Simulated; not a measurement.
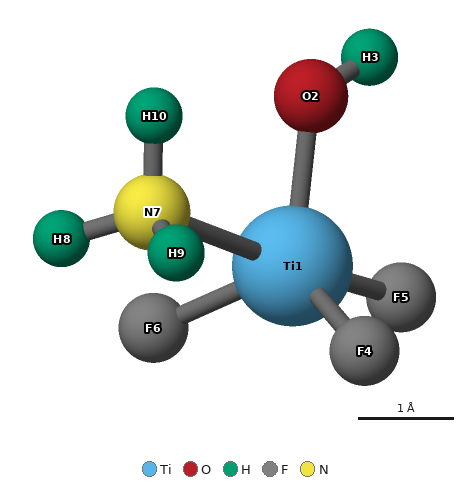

**Figure 1.** The structure as given in the input (ball-and-stick view, seen at a tilt; atoms are numbered from 1 in the order of the input). Sticks mark near contacts. Bond lengths as drawn: F–Ti 1.75 to 1.76 Å, H–N 1.02 Å, H–O 0.96 Å, N–Ti 2.31 Å and O–Ti 1.80 Å.

# Run report: TiNH$_{4}$OF$_{3}$, nudged elastic band (part 1 of 2)

TiNH$_{4}$OF$_{3}$, computed with RKS PBE0/def2-SVP.

The run did not end well. One setting was made poor on purpose. It belongs to a series of runs on one base structure; here: band between the two ends.

## Log
```
Engine: dft, aarch64-unknown-linux-gnu
Functional definition: PBE0
  parameter a = 0.25
  parameter kappa = 0.804
  parameter beta = 0.06672455060314922
  exchange = (1 - a)*pbe_x(kappa = kappa, mu = beta*pi^2/3) + a*exact_x
  correlation = pbe_c(beta = beta)
1339 factors; integrals over basis functions are off by at most 5.9e-4 eV
mean field evaluation 1: about -34832.4618 eV, gradient 9.0e1 eV
mean field evaluation 2: about -34573.2790 eV, gradient 4.0e2 eV
mean field evaluation 4: about -34845.6295 eV, gradient 2.5e1 eV
mean field evaluation 8: about -34846.8422 eV, gradient 8.0e-2 eV
mean field evaluation 16: about -34846.9001 eV, gradient 3.2e-4 eV
mean field -34846.90010686 eV, -1280.5999588497 hartree, gradient 3.5e-5 eV, S^2 0.000000; 0 other end points of the search recorded, 0 dependent functions left out
the calculation of the forces begins
reference -34846.90018470 eV, -1280.5999617104 hartree; 34, 34 occupied and 87, 87 virtual orbitals, 1339 factors
1337 factors; integrals over basis functions are off by at most 1.0e-3 eV
mean field evaluation 32: about -34846.0958 eV, gradient 6.6e-3 eV
mean field -34846.09581724 eV, -1280.5704017516 hartree, gradient 6.8e-5 eV, S^2 0.000000; 0 other end points of the search recorded, 0 dependent functions left out
the calculation of the forces begins
reference -34846.09589629 eV, -1280.5704046565 hartree; 34, 34 occupied and 87, 87 virtual orbitals, 1337 factors
NEB end point (image 0): max|allowed force component| = 2.048e-2 eV/Å (the criterion of neb.relax_end_points is 1.000e-2)
NEB end point (image 2): max|allowed force component| = 1.215e-2 eV/Å (the criterion of neb.relax_end_points is 1.000e-2)
1339 factors; integrals over basis functions are off by at most 1.1e-3 eV
mean field -34842.84536147 eV, -1280.4509497052 hartree, gradient 4.7e-5 eV, S^2 0.000000; 0 other end points of the search recorded, 0 dependent functions left out
the calculation of the forces begins
reference -34842.84543658 eV, -1280.4509524653 hartree; 34, 34 occupied and 87, 87 virtual orbitals, 1339 factors
NEB iter   1: max|band force component| = 6.830e0 eV/Å  barrier→ = 4.0547 eV  barrier← = 3.2505 eV  Δτ_max = 0.1998 Å  (98 SCF iters)
these checks for a lower state are left out or cut short: starts, cluster_reference, orbital_swaps, neighbouring_geometries, increment
1340 factors; integrals over basis functions are off by at most 1.1e-3 eV
mean field evaluation 64: about -34844.5298 eV, gradient 1.2e-1 eV
mean field -34844.58454780 eV, -1280.5148636240 hartree, gradient 9.8e-6 eV, S^2 0.000000; 0 other end points of the search recorded, 0 dependent functions left out
the calculation of the forces begins
reference -34844.58462580 eV, -1280.5148664904 hartree; 34, 34 occupied and 87, 87 virtual orbitals, 1340 factors
NEB iter   2: max|band force component| = 6.141e0 eV/Å  barrier→ = 2.3156 eV  barrier← = 1.5113 eV  Δτ_max = 0.1046 Å  (43 SCF iters)
[... from here on the SCF iterations and repeated set-up lines of each step are left out, up to the last step ...]
NEB iter   3: max|band force component| = 5.444e0 eV/Å  barrier→ = 2.1391 eV  barrier← = 1.3348 eV  Δτ_max = 0.1560 Å  (40 SCF iters)
NEB iter   4: max|band force component| = 4.754e0 eV/Å  barrier→ = 2.3814 eV  barrier← = 1.5771 eV  Δτ_max = 0.1078 Å  (40 SCF iters)
NEB iter   5: max|band force component| = 3.496e0 eV/Å  barrier→ = 2.2616 eV  barrier← = 1.4573 eV  Δτ_max = 0.0912 Å  (35 SCF iters)
NEB iter   6: max|band force component| = 3.886e0 eV/Å  barrier→ = 2.4091 eV  barrier← = 1.6048 eV  Δτ_max = 0.1973 Å  (35 SCF iters)
NEB iter   7: max|band force component| = 3.828e0 eV/Å  barrier→ = 3.0018 eV  barrier← = 2.1975 eV  Δτ_max = 0.1948 Å  (41 SCF iters)
NEB iter   8: max|band force component| = 2.575e0 eV/Å  barrier→ = 2.5609 eV  barrier← = 1.7566 eV  Δτ_max = 0.1897 Å  (39 SCF iters)
NEB iter   9: max|band force component| = 1.913e0 eV/Å  barrier→ = 2.0383 eV  barrier← = 1.2340 eV  Δτ_max = 0.1941 Å  (41 SCF iters)
NEB iter  10: max|band force component| = 7.424e-1 eV/Å  barrier→ = 1.4566 eV  barrier← = 0.6523 eV  Δτ_max = 0.1920 Å  (40 SCF iters)
NEB iter  11: max|band force component| = 4.860e-1 eV/Å  barrier→ = 1.2040 eV  barrier← = 0.3997 eV  CI = image 1  Δτ_max = 0.1997 Å  (41 SCF iters)
NEB iter  12: max|band force component| = 5.371e-1 eV/Å  barrier→ = 1.2964 eV  barrier← = 0.4922 eV  CI = image 1  Δτ_max = 0.2000 Å  (35 SCF iters)
NEB iter  13: max|band force component| = 1.346e0 eV/Å  barrier→ = 1.3368 eV  barrier← = 0.5325 eV  CI = image 1  Δτ_max = 0.0999 Å  (36 SCF iters)
NEB iter  14: max|band force component| = 1.306e0 eV/Å  barrier→ = 1.2963 eV  barrier← = 0.4920 eV  CI = image 1  Δτ_max = 0.2000 Å  (34 SCF iters)
NEB iter  15: max|band force component| = 7.150e-1 eV/Å  barrier→ = 1.1648 eV  barrier← = 0.3605 eV  CI = image 1  Δτ_max = 0.2000 Å  (33 SCF iters)
NEB iter  16: max|band force component| = 9.220e-1 eV/Å  barrier→ = 1.0935 eV  barrier← = 0.2893 eV  CI = image 1  Δτ_max = 0.1968 Å  (41 SCF iters)
NEB iter  17: max|band force component| = 1.128e0 eV/Å  barrier→ = 1.1759 eV  barrier← = 0.3716 eV  CI = image 1  Δτ_max = 0.1008 Å  (41 SCF iters)
NEB iter  18: max|band force component| = 9.857e-1 eV/Å  barrier→ = 1.1245 eV  barrier← = 0.3202 eV  CI = image 1  Δτ_max = 0.2000 Å  (35 SCF iters)
NEB iter  19: max|band force component| = 9.428e-1 eV/Å  barrier→ = 1.0590 eV  barrier← = 0.2547 eV  CI = image 1  Δτ_max = 0.1995 Å  (40 SCF iters)
NEB iter  20: max|band force component| = 8.428e-1 eV/Å  barrier→ = 1.0348 eV  barrier← = 0.2306 eV  CI = image 1  Δτ_max = 0.1992 Å  (33 SCF iters)
NEB iter  21: max|band force component| = 6.189e-1 eV/Å  barrier→ = 1.0416 eV  barrier← = 0.2373 eV  CI = image 1  Δτ_max = 0.1999 Å  (34 SCF iters)
NEB iter  22: max|band force component| = 5.020e-1 eV/Å  barrier→ = 1.0012 eV  barrier← = 0.1969 eV  CI = image 1  Δτ_max = 0.1920 Å  (33 SCF iters)
NEB iter  23: max|band force component| = 5.167e-1 eV/Å  barrier→ = 1.0254 eV  barrier← = 0.2211 eV  CI = image 1  Δτ_max = 0.0998 Å  (34 SCF iters)
NEB iter  24: max|band force component| = 7.624e-1 eV/Å  barrier→ = 1.0442 eV  barrier← = 0.2399 eV  CI = image 1  Δτ_max = 0.0503 Å  (35 SCF iters)
NEB iter  25: max|band force component| = 7.142e-1 eV/Å  barrier→ = 1.0517 eV  barrier← = 0.2474 eV  CI = image 1  Δτ_max = 0.1001 Å  (35 SCF iters)
NEB iter  26: max|band force component| = 5.636e-1 eV/Å  barrier→ = 1.0444 eV  barrier← = 0.2402 eV  CI = image 1  Δτ_max = 0.1944 Å  (35 SCF iters)
NEB iter  27: max|band force component| = 2.467e-1 eV/Å  barrier→ = 1.0358 eV  barrier← = 0.2315 eV  CI = image 1  Δτ_max = 0.1997 Å  (35 SCF iters)
NEB iter  28: max|band force component| = 3.386e-1 eV/Å  barrier→ = 1.0471 eV  barrier← = 0.2428 eV  CI = image 1  Δτ_max = 0.1965 Å  (33 SCF iters)
NEB iter  29: max|band force component| = 4.462e-1 eV/Å  barrier→ = 1.0339 eV  barrier← = 0.2297 eV  CI = image 1  Δτ_max = 0.1470 Å  (35 SCF iters)
NEB iter  30: max|band force component| = 2.872e-1 eV/Å  barrier→ = 1.0120 eV  barrier← = 0.2077 eV  CI = image 1  Δτ_max = 0.1990 Å  (34 SCF iters)
NEB iter  31: max|band force component| = 4.926e-1 eV/Å  barrier→ = 1.0268 eV  barrier← = 0.2225 eV  CI = image 1  Δτ_max = 0.0995 Å  (34 SCF iters)
NEB iter  32: max|band force component| = 4.524e-1 eV/Å  barrier→ = 1.0238 eV  barrier← = 0.2195 eV  CI = image 1  Δτ_max = 0.1955 Å  (35 SCF iters)
NEB iter  33: max|band force component| = 3.153e-1 eV/Å  barrier→ = 1.0208 eV  barrier← = 0.2165 eV  CI = image 1  Δτ_max = 0.1240 Å  (34 SCF iters)
NEB iter  34: max|band force component| = 8.583e-1 eV/Å  barrier→ = 1.0480 eV  barrier← = 0.2437 eV  CI = image 1  Δτ_max = 0.0626 Å  (35 SCF iters)
NEB iter  35: max|band force component| = 5.090e-1 eV/Å  barrier→ = 1.0500 eV  barrier← = 0.2457 eV  CI = image 1  Δτ_max = 0.0627 Å  (35 SCF iters)
NEB iter  36: max|band force component| = 3.928e-1 eV/Å  barrier→ = 1.0544 eV  barrier← = 0.2501 eV  CI = image 1  Δτ_max = 0.1263 Å  (35 SCF iters)
NEB iter  37: max|band force component| = 4.677e-1 eV/Å  barrier→ = 1.0705 eV  barrier← = 0.2663 eV  CI = image 1  Δτ_max = 0.1972 Å  (34 SCF iters)
NEB iter  38: max|band force component| = 6.652e-1 eV/Å  barrier→ = 1.1049 eV  barrier← = 0.3006 eV  CI = image 1  Δτ_max = 0.2000 Å  (35 SCF iters)
NEB iter  39: max|band force component| = 6.197e-1 eV/Å  barrier→ = 1.1985 eV  barrier← = 0.3942 eV  CI = image 1  Δτ_max = 0.1947 Å  (40 SCF iters)
NEB iter  40: max|band force component| = 8.192e-1 eV/Å  barrier→ = 1.2836 eV  barrier← = 0.4793 eV  CI = image 1  Δτ_max = 0.1997 Å  (33 SCF iters)
NEB iter  41: max|band force component| = 8.582e-1 eV/Å  barrier→ = 1.2865 eV  barrier← = 0.4822 eV  CI = image 1  Δτ_max = 0.2000 Å  (33 SCF iters)
NEB iter  42: max|band force component| = 1.405e0 eV/Å  barrier→ = 1.1909 eV  barrier← = 0.3866 eV  CI = image 1  Δτ_max = 0.2000 Å  (41 SCF iters)
NEB iter  43: max|band force component| = 1.737e0 eV/Å  barrier→ = 1.1062 eV  barrier← = 0.3019 eV  CI = image 1  Δτ_max = 0.1005 Å  (40 SCF iters)
NEB iter  44: max|band force component| = 9.772e-1 eV/Å  barrier→ = 1.0503 eV  barrier← = 0.2460 eV  CI = image 1  Δτ_max = 0.1949 Å  (36 SCF iters)
NEB iter  45: max|band force component| = 2.542e-1 eV/Å  barrier→ = 1.0187 eV  barrier← = 0.2144 eV  CI = image 1  Δτ_max = 0.0822 Å  (33 SCF iters)
NEB iter  46: max|band force component| = 1.040e-1 eV/Å  barrier→ = 1.0051 eV  barrier← = 0.2008 eV  CI = image 1  Δτ_max = 0.0932 Å  (35 SCF iters)
NEB iter  47: max|band force component| = 1.548e-1 eV/Å  barrier→ = 0.9993 eV  barrier← = 0.1950 eV  CI = image 1  Δτ_max = 0.0470 Å  (36 SCF iters)
NEB iter  48: max|band force component| = 1.650e-1 eV/Å  barrier→ = 0.9949 eV  barrier← = 0.1906 eV  CI = image 1  Δτ_max = 0.0939 Å  (35 SCF iters)
NEB iter  49: max|band force component| = 1.879e-1 eV/Å  barrier→ = 1.0007 eV  barrier← = 0.1964 eV  CI = image 1  Δτ_max = 0.0524 Å  (35 SCF iters)
NEB iter  50: max|band force component| = 1.747e-1 eV/Å  barrier→ = 1.0020 eV  barrier← = 0.1977 eV  CI = image 1  Δτ_max = 0.0897 Å  (35 SCF iters)
NEB iter  51: max|band force component| = 2.345e-1 eV/Å  barrier→ = 1.0075 eV  barrier← = 0.2032 eV  CI = image 1  Δτ_max = 0.0450 Å  (35 SCF iters)
NEB iter  52: max|band force component| = 1.105e-1 eV/Å  barrier→ = 1.0122 eV  barrier← = 0.2079 eV  CI = image 1  Δτ_max = 0.0900 Å  (35 SCF iters)
NEB iter  53: max|band force component| = 1.220e-1 eV/Å  barrier→ = 1.0152 eV  barrier← = 0.2110 eV  CI = image 1  Δτ_max = 0.1779 Å  (35 SCF iters)
NEB iter  54: max|band force component| = 1.568e-1 eV/Å  barrier→ = 1.0236 eV  barrier← = 0.2193 eV  CI = image 1  Δτ_max = 0.1978 Å  (34 SCF iters)
NEB iter  55: max|band force component| = 1.608e-1 eV/Å  barrier→ = 1.0138 eV  barrier← = 0.2095 eV  CI = image 1  Δτ_max = 0.1974 Å  (36 SCF iters)
NEB iter  56: max|band force component| = 2.720e-1 eV/Å  barrier→ = 1.0166 eV  barrier← = 0.2123 eV  CI = image 1  Δτ_max = 0.0998 Å  (35 SCF iters)
NEB iter  57: max|band force component| = 2.092e-1 eV/Å  barrier→ = 1.0178 eV  barrier← = 0.2135 eV  CI = image 1  Δτ_max = 0.1963 Å  (34 SCF iters)
NEB iter  58: max|band force component| = 4.139e-1 eV/Å  barrier→ = 1.0255 eV  barrier← = 0.2212 eV  CI = image 1  Δτ_max = 0.0992 Å  (35 SCF iters)
NEB iter  59: max|band force component| = 1.996e-1 eV/Å  barrier→ = 1.0175 eV  barrier← = 0.2132 eV  CI = image 1  Δτ_max = 0.0995 Å  (35 SCF iters)
these checks for a lower state are left out or cut short: starts, cluster_reference, orbital_swaps, neighbouring_geometries, increment
1342 factors; integrals over basis functions are off by at most 7.1e-4 eV
mean field -34845.88231929 eV, -1280.5625558465 hartree, gradient 1.0e-5 eV, S^2 0.000000; 0 other end points of the search recorded, 0 dependent functions left out
the calculation of the forces begins
reference -34845.88239849 eV, -1280.5625587572 hartree; 34, 34 occupied and 87, 87 virtual orbitals, 1342 factors
NEB iter  60: max|band force component| = 2.192e-1 eV/Å  barrier→ = 1.0178 eV  barrier← = 0.2135 eV  CI = image 1  Δτ_max = 0.0694 Å  (34 SCF iters)
```

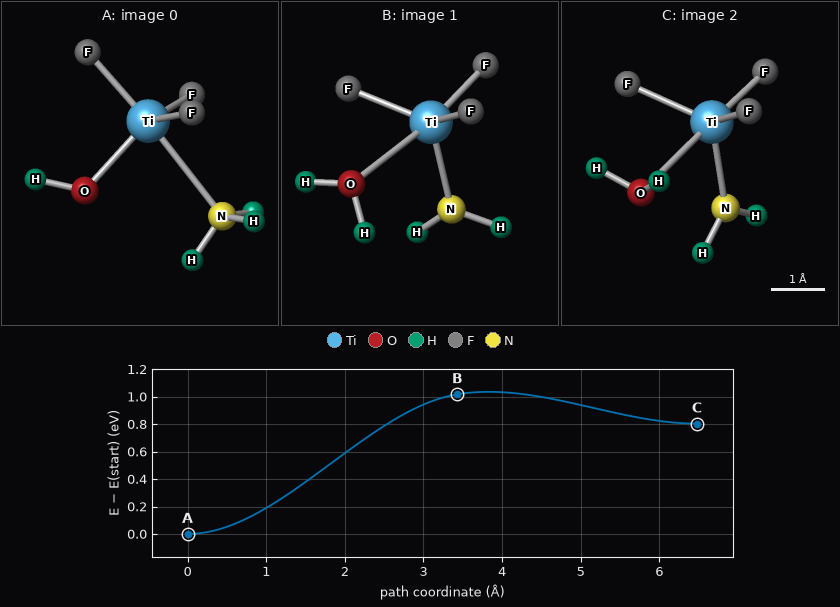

**Figure 2.** Images of the last band (counted from 0; ball-and-stick, seen at a tilt) above the energy along the path; the line is a cubic interpolation that uses the forces. The highest image is number 1, 1.018 eV above the start and 0.213 eV above the end (the climbing image); the end lies 0.804 eV above the start. The path is 6.48 Å long. The band had not converged after 60 iterations.

The PBE0/def2-SVP path search behind this (10 atoms in its input) lasted 2.3 min of wall time on 4 threads of Arm Neoverse V2, with a peak memory of 0.31 GiB. Command: `dft run input.yaml --threads 4 --pin off --max-ram 5120MiB --backend cpu --events-out ev --progress --plain --runs-dir out`. The host was shared with other jobs. The program was a development build.
